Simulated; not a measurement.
# Structure of LaGaS₃

LaGaS₃ in the cubic space group Pm3̄m; a = 4.678 Å. This is the relaxed structure, by PBEsol.

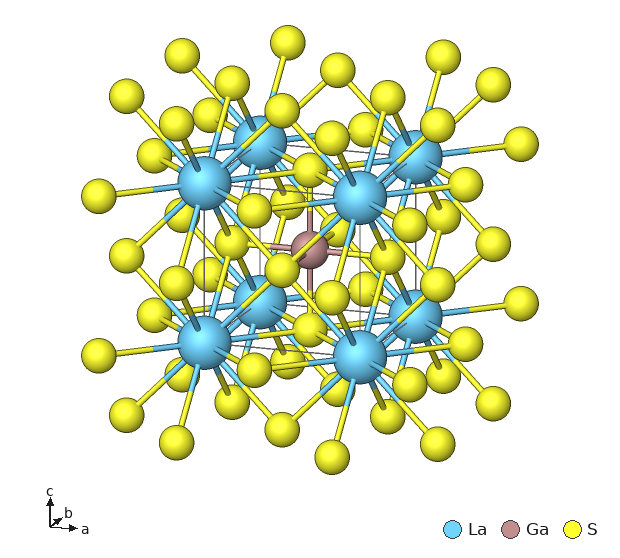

Thin lines mark the conventional cell. Atoms beyond the cell are drawn where they complete the neighbours of those inside.

## Exercises

1. How many S atoms surround each La, and how are they arranged?
2. By how many S atoms is Ga surrounded, and in which shape?

## Answers

1. Twelve S, at the corners of a regular cuboctahedron, 3.31 Å away.
2. Six S, at the corners of a regular octahedron, 2.34 Å away.

The structure was constructed for the calculation and doesn't come from an experiment.

Measured cost: 5.4 s on 8 threads of Arm Neoverse V1, shared host (cell relaxation, PBEsol, LaGaS3, 5 atoms, k-mesh 8×8×8, cutoff 420 eV).
